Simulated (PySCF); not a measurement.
**Run report: C7H4F2O, NMR shielding calculation**

- system: C7H4F2O
- method: GIAO PBE0/pcSseg-1 NMR shielding, non-relativistic, gas phase (PySCF 2.14.0)

The geometry comes from this level: GFN2-xTB. Figures and captions count atoms from 1; the log counts them from 0 in places.

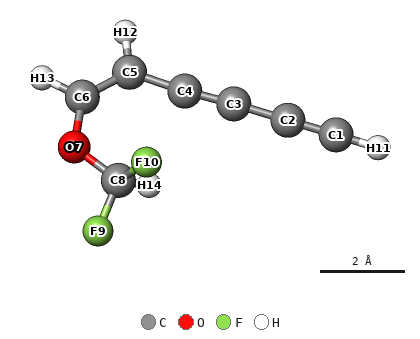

Figure 1. The input geometry (ball-and-stick view, seen at a tilt; atoms are numbered from 1 in the order of the input). Bond lengths as drawn: C–C 1.21 to 1.40 Å, C–F 1.34 to 1.36 Å, C–H 1.05 to 1.10 Å and C–O 1.35 to 1.37 Å.

The input
```
{"job": {"kind": "nmr", "xc": "PBE0", "basis": "pcSseg-1"}, "charge": 0, "multiplicity": 1}
C      2.860115    -1.400934     2.788536
C      2.240198    -0.959233     1.853668
C      1.546523    -0.475770     0.796034
C      0.886887    -0.059606    -0.133254
C      0.216038     0.424166    -1.264454
C     -1.065293     0.781529    -1.379958
O     -2.076106     0.776591    -0.451141
C     -1.848898     0.309555     0.798562
F     -3.043684     0.110101     1.374311
F     -1.211780     1.227465     1.565456
H      3.394999    -1.781244     3.605850
H      0.830452     0.521240    -2.150721
H     -1.460268     1.155018    -2.312197
H     -1.269863    -0.629351     0.847316
```

The first line tells a small driver script what to run in PySCF; the rest is the geometry in Å.

Run on 1 CPU thread, shared host.

Run as:
```bash
OMP_NUM_THREADS=1 python <driver script> task.json out
```

Log
```
coarse grid: 13344 points
cycle   1  E = -543.0388288832  dE =  1.889e+00  |g| = 8.670e-01  |ddm| = 3.917e+00
cycle   2  E = -542.9243315787  dE =  1.145e-01  |g| = 1.210e+00  |ddm| = 1.337e+00
cycle   3  E = -543.1683138117  dE = -2.440e-01  |g| = 1.663e-01  |ddm| = 7.940e-01
cycle   4  E = -543.1722715377  dE = -3.958e-03  |g| = 1.098e-01  |ddm| = 2.013e-01
cycle   5  E = -543.1753442436  dE = -3.073e-03  |g| = 2.169e-02  |ddm| = 9.268e-02
cycle   6  E = -543.1754367179  dE = -9.247e-05  |g| = 8.823e-03  |ddm| = 2.301e-02
cycle   7  E = -543.1754526425  dE = -1.592e-05  |g| = 2.720e-03  |ddm| = 8.742e-03
cycle   8  E = -543.1754543860  dE = -1.743e-06  |g| = 8.847e-04  |ddm| = 3.020e-03
final grid: 134360 points
cycle   9  E = -543.2612474170  dE = -4.256e-05  |g| = 1.020e-02  |ddm| = 1.005e-01
cycle  10  E = -543.2612223309  dE =  2.509e-05  |g| = 1.547e-02  |ddm| = 1.786e-02
cycle  11  E = -543.2612654114  dE = -4.308e-05  |g| = 2.517e-03  |ddm| = 1.136e-02
cycle  12  E = -543.2612669193  dE = -1.508e-06  |g| = 7.175e-04  |ddm| = 2.320e-03
cycle  13  E = -543.2612670458  dE = -1.265e-07  |g| = 2.208e-04  |ddm| = 7.236e-04
cycle  14  E = -543.2612670558  dE = -1.002e-08  |g| = 9.485e-05  |ddm| = 2.274e-04
cycle  15  E = -543.2612670578  dE = -1.935e-09  |g| = 2.123e-05  |ddm| = 9.019e-05
cycle  16  E = -543.2612670578  dE = -7.992e-11  |g| = 1.358e-05  |ddm| = 2.635e-05
```

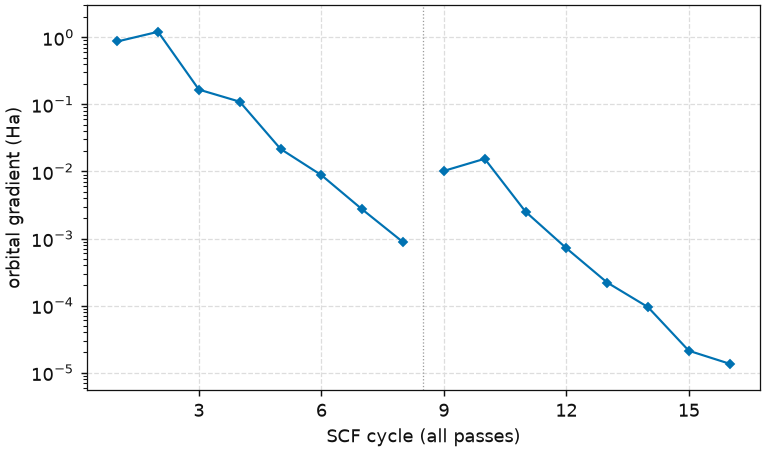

Figure 2. Convergence of the self-consistent field: orbital gradient against the SCF cycle. The dotted line marks the change from a coarse to the final integration grid. The first 8 cycles use a coarse grid, the final grid takes over at cycle 9, and the field converges after 16 cycles in all.

```
converged SCF energy = -543.2612670578

GIAO shielding tensors (ppm)
atom      isotropic    diamagn.    paramagn.     s11        s22        s33       span
  0 C      104.487     262.571    -158.084     33.205     37.516    242.739    209.534
  1 C      113.716     247.421    -133.705     23.556     24.616    292.976    269.420
  2 C       97.275     247.731    -150.456     27.518     49.181    215.125    187.607
  3 C      115.253     254.171    -138.918     15.558     23.013    307.187    291.630
  4 C       94.821     261.415    -166.594      7.696    116.777    159.990    152.294
  5 C       28.041     248.436    -220.395    -83.396     59.524    107.994    191.390
  6 O      135.465     394.656    -259.192     78.305    106.023    222.066    143.761
  7 C       65.468     244.529    -179.060     47.180     68.959     80.266     33.086
  8 F      279.997     467.345    -187.348    190.745    300.596    348.650    157.905
  9 F      256.487     474.173    -217.686    181.250    252.669    335.544    154.294
 10 H       29.717      34.096      -4.379     24.860     25.004     39.287     14.428
 11 H       26.454      30.063      -3.609     22.420     27.445     29.497      7.077
 12 H       25.236      28.308      -3.073     21.922     26.172     27.613      5.691
 13 H       23.840      29.336      -5.496     19.646     23.534     28.341      8.695
```

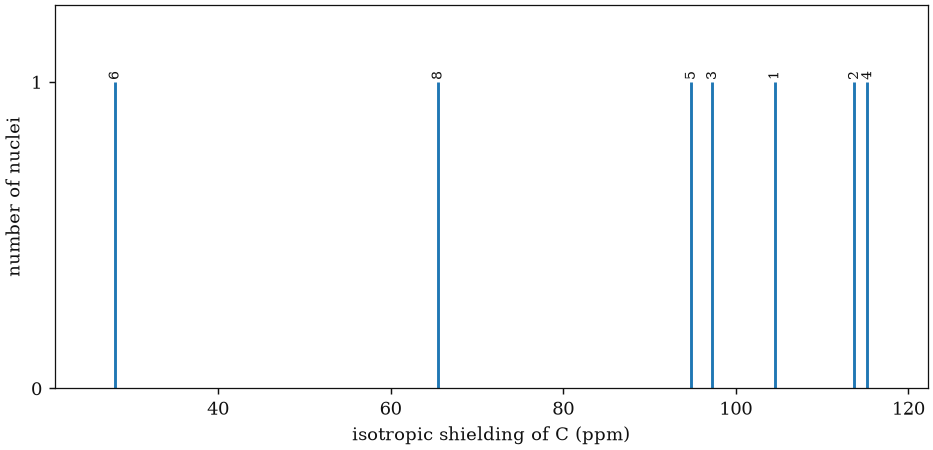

Figure 3. Isotropic shieldings of the carbon nuclei in this fixed geometry, labelled by atom number; shielding grows to the right, so chemical shift grows to the left. The least shielded is C6 (28.0 ppm), the most shielded C4 (115.3 ppm).

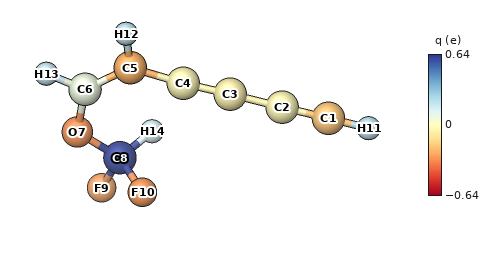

Figure 4. IAO charges, as the colour of each atom (ball-and-stick view, seen at a tilt; atoms are numbered from 1 in the order of the input). By element: C −0.24 to +0.61, O −0.31, F −0.30 to −0.28 and H +0.15 to +0.21 e.

Results in brief

```csv
quantity,value
outcome,converged
total energy,−543.261267 hartree
HOMO,−6.96 eV
LUMO,−1.76 eV
dipole moment,2.24 D
"isotropic shielding, C",28.0 to 115.3 ppm
"isotropic shielding, O",135.5 ppm
"isotropic shielding, F",256.5 to 280.0 ppm
"isotropic shielding, H",23.8 to 29.7 ppm
wall time,26 s
peak memory,0.83 GiB
```

Hardware: one thread of Arm Neoverse V1. The machine was shared with other jobs.
